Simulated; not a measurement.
# Calculations on CH8N2OSi2

**1. Relaxation**

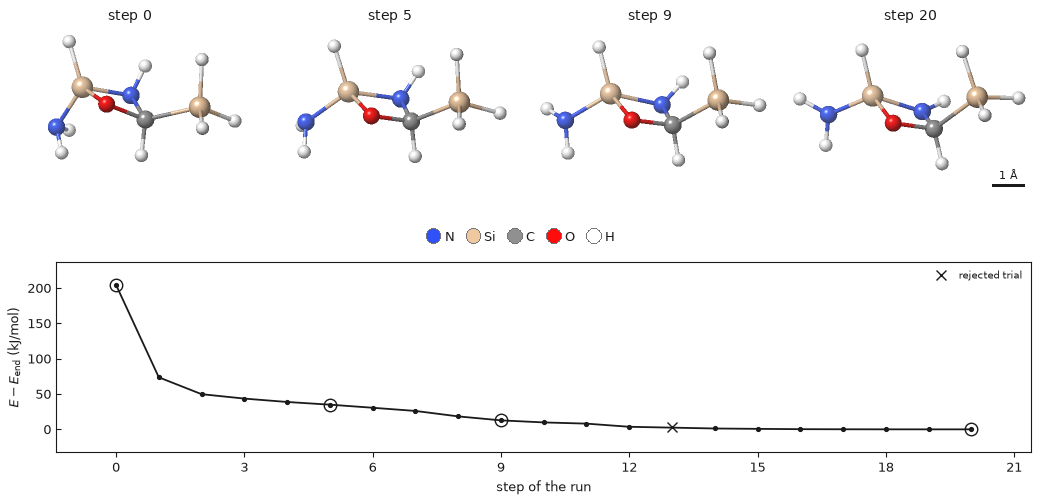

Frames of a relaxation of CH8N2OSi2, marked on the history of the run. Style: ball-and-stick. Shown at a tilt.

The run was meant to prepare an end point of a later path (torsion) calculation, from a guessed geometry; whether the relaxed structure still is that end point isn't judged here.

Level of theory: RKS PBE/def2-SVP.

Input
```yaml
crystal:
  periodic: [false, false, false]
  atoms:
    - { symbol: "N", position_ang: [-2.6094, 0.0685, 0.5259] }
    - { symbol: Si, position_ang: [-1.2554, 0.9986, 0.5837] }
    - { symbol: "N", position_ang: [-0.4864, 0.465, -0.8023] }
    - { symbol: C, position_ang: [0.3829, -0.5188, 0.0086] }
    - { symbol: Si, position_ang: [2.2622, -0.6428, -0.3377] }
    - { symbol: O, position_ang: [-0.0421, 0.1483, 1.2701] }
    - { symbol: H, position_ang: [-2.8519, -0.0088, -0.4662] }
    - { symbol: H, position_ang: [-2.4239, -0.802, 0.8566] }
    - { symbol: H, position_ang: [-1.2483, 2.4846, 0.6963] }
    - { symbol: H, position_ang: [0.1297, 1.2433, -1.0625] }
    - { symbol: H, position_ang: [-0.1018, -1.5531, -0.0098] }
    - { symbol: H, position_ang: [2.5386, -1.2233, -1.6411] }
    - { symbol: H, position_ang: [2.7866, 0.7646, -0.3254] }
    - { symbol: H, position_ang: [2.9063, -1.4533, 0.7328] }
basis:
  gaussian: { orbitals: def2-SVP }
hamiltonian:
  xc: pbe
relax:
  f_tol: 0.015
  max_steps: 40
```

Command:
```bash
dft run input.yaml --threads 2 --pin off --max-ram 3072MiB --backend cpu --events-out ev --progress --plain --runs-dir out
```

Describe the path.

The atom that moves furthest after the best rigid fit is H7 (1.99 Å). Largest moves by element: H 1.99 Å, O 0.63 Å, N 0.62 Å, Si 0.42 Å, C 0.40 Å. Some distances before and after: Si2–O6 1.633 → 1.728 Å, Si2–N3 1.672 → 1.745 Å, N1–H8 0.949 → 1.022 Å, N3–C4 1.543 → 1.472 Å. Bond angles that change, for instance: Si2–N3–H10 104.1° → 138.8°, N1–Si2–H9 124.8° → 104.0°, C4–N3–H10 106.2° → 123.2°. Among other motions, torsion angles change about C4–O6 by about 25°. Over 19 accepted moves (20 points after the start) the energy falls by 204.5 kJ/mol. Largest force component: 4.7 eV/Å at the start, 0.012 eV/Å at the end. The line search rejected the trial step at point 13 of the run, counted from 0. From step 0 to 5: H7 moves most (0.86 Å), energy −169.6 kJ/mol. From step 5 to 9: H7 moves most (0.77 Å), energy −22.2 kJ/mol. From step 9 to 20: H atoms move most (0.62 Å), energy −12.7 kJ/mol.

```
step  E − E(0), kJ/mol  largest force component, eV/Å      note
   0              0.00                         4.7129          
   1           -130.89                         1.4433          
   2           -154.74                         0.5457          
   3           -160.99                         0.4694          
   4           -165.78                         0.4126          
   5           -169.59                         0.6454          
   6           -173.96                         0.8027          
   7           -178.48                         0.8986          
   8           -186.19                         0.5379          
   9           -191.82                         0.3857          
  10           -194.72                         0.5326          
  11           -196.45                         1.0003          
  12           -200.90                         0.4037          
  13           -200.86                         0.2937  rejected
  14           -203.32                         0.1600          
  15           -203.85                         0.2624          
  16           -204.29                         0.1082          
  17           -204.44                         0.0583          
  18           -204.52                         0.0540          
  19           -204.54                         0.0277          
  20           -204.54                         0.0118
```

**2. Relaxation**

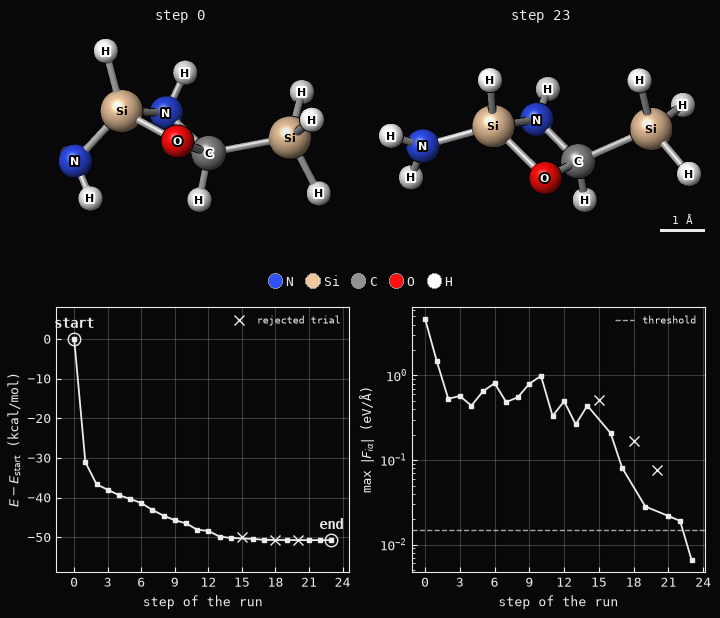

First and last geometry of a relaxation of CH₈N₂OSi₂, with the history of the run. A ball-and-stick model, seen face on.

The run was meant to prepare an end point of a later path (torsion) calculation, from a guessed geometry; whether the relaxed structure still is that end point isn't judged here.

Method: RKS PBE/def2-SVP. Set-up: no spin polarisation; force threshold 0.015 eV/Å; at most 40 steps.

What do the curves and the structures tell?

Answer. It converged. The energy falls by 50.7 kcal/mol in 20 accepted moves (23 points after the start). Largest force component: 4.7 eV/Å at the start, 0.0065 eV/Å at the end. The line search rejected the trial steps at points 15, 18, 20 of the run, counted from 0. The largest move after the best rigid fit is that of an H atom, 2.06 Å. Largest moves by element: H 2.06 Å, O 1.00 Å, C 0.50 Å, N 0.46 Å, Si 0.46 Å. Among the contacts that change: O–Si 1.633 → 1.728 Å, H–N 0.949 → 1.022 Å, N–Si 1.672 → 1.745 Å, C–N 1.543 → 1.472 Å. Among the angles between lasting bonds that change: Si–N–H 104.1° → 139.1°, N–Si–H 124.8° → 104.0°, C–N–H 106.2° → 123.3°. Among other motions, torsion angles change about C–Si by about 55°, C–O by about 25°.

**3. Path**

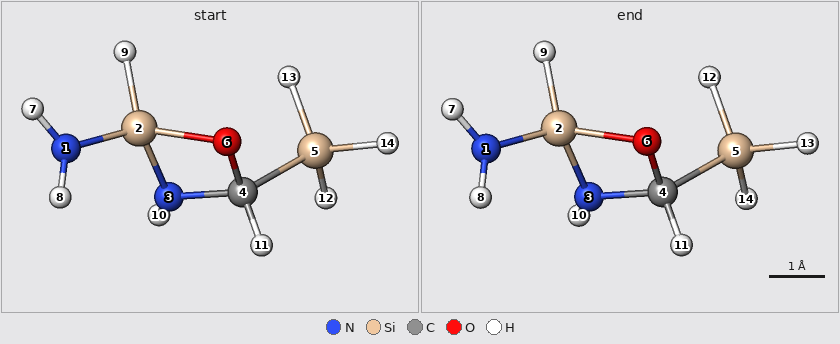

The two relaxed end points of a path for CH8N2OSi2. A ball-and-stick model, seen at a tilt.

Theory: RKS PBE/def2-SVP.

Run with 5 movable images; climbing image; force threshold 0.03 eV/Å; iteration limit 60.

Start:
```xyz
14

N    -2.8138    0.4742    0.4935
Si   -1.1137    0.6391    0.3792
N    -0.3493   -0.0668   -1.0222
C     0.5368   -0.8532   -0.1486
Si    2.3840   -0.3030   -0.1463
O    -0.0654   -0.5133    1.1269
H    -3.3862    1.1279    1.0298
H    -3.3038   -0.3942    0.2706
H    -0.8558    2.0521    0.8172
H    -0.1040    0.1957   -1.9769
H     0.4457   -1.9564   -0.3232
H     2.9853   -0.4932   -1.5185
H     2.4344    1.1590    0.2039
H     3.1930   -1.0973    0.8435
```

End:
```xyz
14

N    -2.8241    0.5073    0.3952
Si   -1.1342    0.6900    0.1919
N    -0.3588   -0.3801   -0.9473
C     0.5667   -0.8359    0.1027
Si    2.3937   -0.2574   -0.1043
O    -0.0318   -0.1447    1.2287
H    -3.4184    1.2720    0.7184
H    -3.2795   -0.4053    0.4586
H    -0.9289    2.1773    0.1734
H    -0.1392   -0.4178   -1.9428
H     0.5132   -1.9422    0.2725
H     2.4032    1.2428   -0.2157
H     3.2405   -0.6913    1.0618
H     2.9847   -0.8440   -1.3642
```

> Predict the minimum-energy path and its barrier.

The two ends have the same energy, and the highest point, image 3, lies 0.125 eV above the start. The motion is a rotation about the C4–Si5 bond by about 120°. No bond forms or breaks between the ends. Among the angles between lasting bonds that change up to the highest image: Si2–N3–H10 138.8° → 135.2°, C4–Si5–H13 108.0° → 110.7°. The band converged in 22 iterations, with a climbing image at the top. At the top, the vibrational analysis gives one imaginary mode (163i cm⁻¹), as a transition state must have.

Energies of the converged images:

```csv
image,path (Å),E (eV)
0,0.00,0.000
1,0.74,0.031
2,1.47,0.094
3,2.21,0.125
4,2.98,0.093
5,3.76,0.030
6,4.53,0.000
```

The geometry at the top of the path:

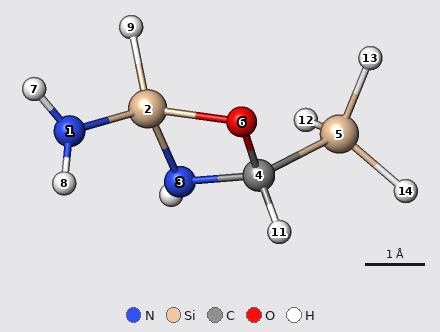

Wall time of the runs: PBE/def2-SVP relaxation (2 runs, 14 atoms), 49 to 55 s each; PBE/def2-SVP vibrational analysis, 1.7 min; PBE/def2-SVP path search (14 atoms), 3.9 min. They ran on 2 threads of AMD EPYC 7R13 (Zen 3). The times give a sense of scale, and aren't a controlled comparison. The hosts were shared, and the program was a development build.
